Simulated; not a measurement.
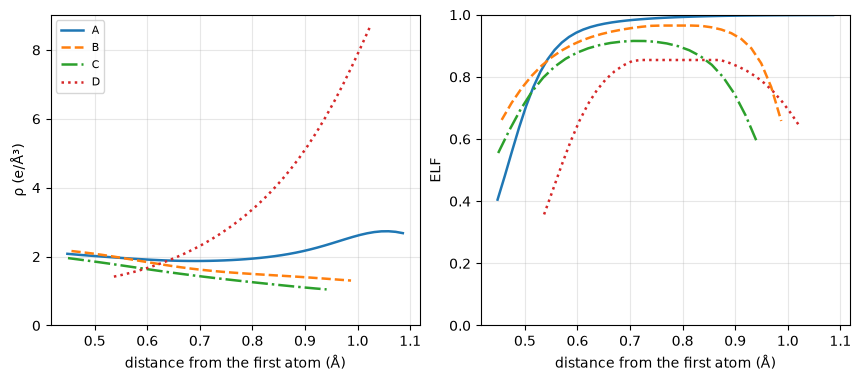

Figure. CH₄BFSi. Electron density and ELF along straight lines between neighbouring atoms. The curves leave out the atomic cores.

Geometry: PBE0-D4/def2-TZVP.

Theory: RKS PBE0-D4/def2-TZVPP.

```yaml
atoms:
  - { symbol: F, position_ang: [0.1359, 1.8596, 0.5657] }
  - { symbol: B, position_ang: [0.2964, 1.2472, -0.6167] }
  - { symbol: C, position_ang: [0.2972, -0.2697, -0.7000] }
  - { symbol: Si, position_ang: [0.0962, -1.2571, 0.6828] }
  - { symbol: H, position_ang: [0.4337, 1.9695, -1.5659] }
  - { symbol: H, position_ang: [0.4288, -0.7494, -1.6655] }
  - { symbol: H, position_ang: [-0.0903, -0.7135, 2.0429] }
  - { symbol: H, position_ang: [0.0914, -2.7372, 0.6378] }
```

> Which curve belongs to which contact (B–F, C–B, C–H and C–Si)? The first atom named is at distance zero.

Curve A: C–H (1.09 Å): ρ at the midpoint is about 2 e/Å³; the ELF climbs to about 1 towards the hydrogen, as it does in any bond to H; an ordinary covalent bond to hydrogen. Curve B: C–B (1.52 Å): the density is about 1.5 e/Å³ at the midpoint; the ELF peaks at about 0.95 between the atoms (localised, covalent bonding). Curve C: C–Si (1.71 Å): the density is about 1.2 e/Å³ at the midpoint; the ELF peaks at about 0.90 between the atoms; a covalent bond. Curve D: B–F (1.34 Å): the density is about 2.1 e/Å³ at the midpoint; the ELF peaks at about 0.85 between the atoms: a polar covalent bond.

Time and hardware: the PBE0-D4/def2-TZVPP run behind this (8 atoms in its input) took 2.9 s of wall time on 2 threads of Arm Neoverse V2. Command: `dft run in.yaml --threads 2 --pin off --events-out ev --progress --plain --max-ram 4352MiB`. The host was shared, and the program was a development build.
